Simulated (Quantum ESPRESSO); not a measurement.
# Band structures of ZrS₂ and ZrSe₂

ZrS₂ and ZrSe₂ in single layers of one structure, both computed with PBE in Quantum ESPRESSO. They differ in one element alone, S and Se, which stand in one column of the periodic table. Each panel has its zero at its own valence-band top.

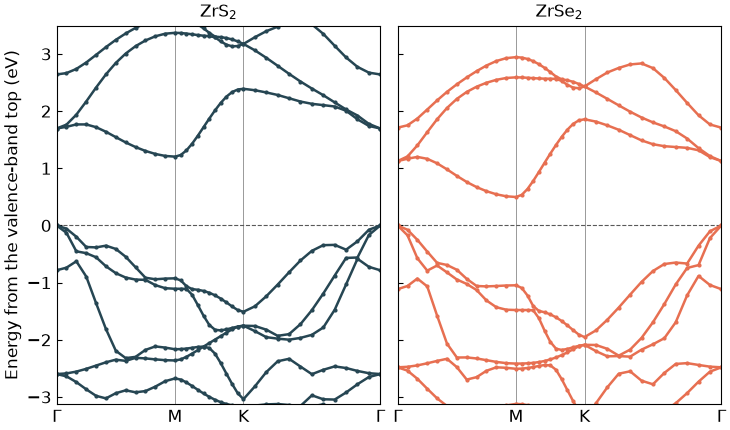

```
compound  a (Å)  gap on the path (eV)      kind  valence top  conduction bottom
    ZrS₂   3.68                  1.20  indirect            Γ                  M
   ZrSe₂   3.80                  0.50  indirect            Γ                  M
```

From ZrS₂ to ZrSe₂ the gap falls, from 1.20 to 0.50 eV. Both gaps are indirect on this path. Spin–orbit coupling is left out, which matters most for the heaviest of them.

Wall times in the study that this comes from, which may hold more runs than are used here (Quantum ESPRESSO's pw.x, PBE, 3 atoms, cutoff 40 Ry), on shared hosts:

| run | formula | k-mesh | hardware | wall time |
| --- | --- | --- | --- | --- |
| SCF | ZrS2 | 12×12×1 | 4 MPI ranks of Intel Xeon Platinum 8488C (Sapphire Rapids) | 14 s |
| bands at fixed density | ZrS2 | – | 4 MPI ranks of Intel Xeon Platinum 8488C (Sapphire Rapids) | 14 s |
| SCF | ZrSe2 | 12×12×1 | 8 MPI ranks of Arm Neoverse V2 | 7.6 s |
| bands at fixed density | ZrSe2 | – | 8 MPI ranks of Arm Neoverse V2 | 13 s |

Each time is that of one step. Some steps read the files of earlier runs, which need not all be listed here.

[This study's Quantum ESPRESSO runs used version 7.5.]
